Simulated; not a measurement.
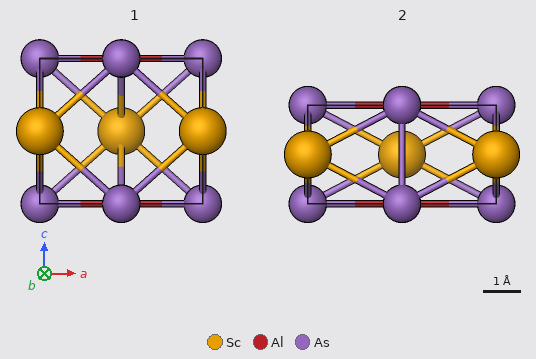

Two geometries of solid ScAl2As3 (built on the SrCu2O3-65 type type), drawn at one scale. One is the start of a relaxation, the other its converged end. The picture is a ball-and-stick view of the conventional cell (2 times the calculation's cell), seen along the b axis. Lengths and directions refer to the drawn axes.

The calculation used DFT, PBEsol, plane waves, PAW. Settings: plane-wave cutoff 420 eV; k-point mesh 6 × 6 × 6; occupations fermi dirac; smearing width 0.03 eV; no spin polarisation; cell and atoms relaxed; force threshold 0.01 eV/Å; at most 120 steps.

> Which geometry has the lower energy?

Structure 2 is the relaxed one. The largest moves relative to the cell, 0.18 Å, are those of As atoms. Largest moves by element: As 0.18 Å, Al 0.11 Å. Sc stays in place. Cell: a 4.504 → 5.207 Å (+15.6 %), b 13.123 → 15.909 Å (+21.2 %), c 4.017 → 2.728 Å (−32.1 %). Volume −4.8 %. Some distances before and after: As–As 4.017 → 2.728 Å, Al–Al 4.017 → 2.728 Å, Sc–Sc 4.017 → 2.728 Å, As–As 3.074 → 3.894 Å. Bond angles that change, for instance: Sc–As–Sc 96.5° → 124.7°, Sc–As–Sc 83.5° → 55.3°, Sc–As–Sc 83.9° → 56.7°. The space group stays Cmmm (No. 65). After 15 accepted moves (17 points after the start) the energy has fallen by 724 meV per atom. Largest force component: 3.9 eV/Å at the start, 0.002 eV/Å at the end. Pressure: 22.38 GPa at the start and 0.01 GPa at the end. The SCF was repeated twice at an unchanged geometry on a basis and grid sized afresh for the cell, which shifted the energy by 10.0 meV per atom at most. Cost: 2.2 min on 2 threads of Arm Neoverse V2, on a shared host, peak memory 0.54 GiB.
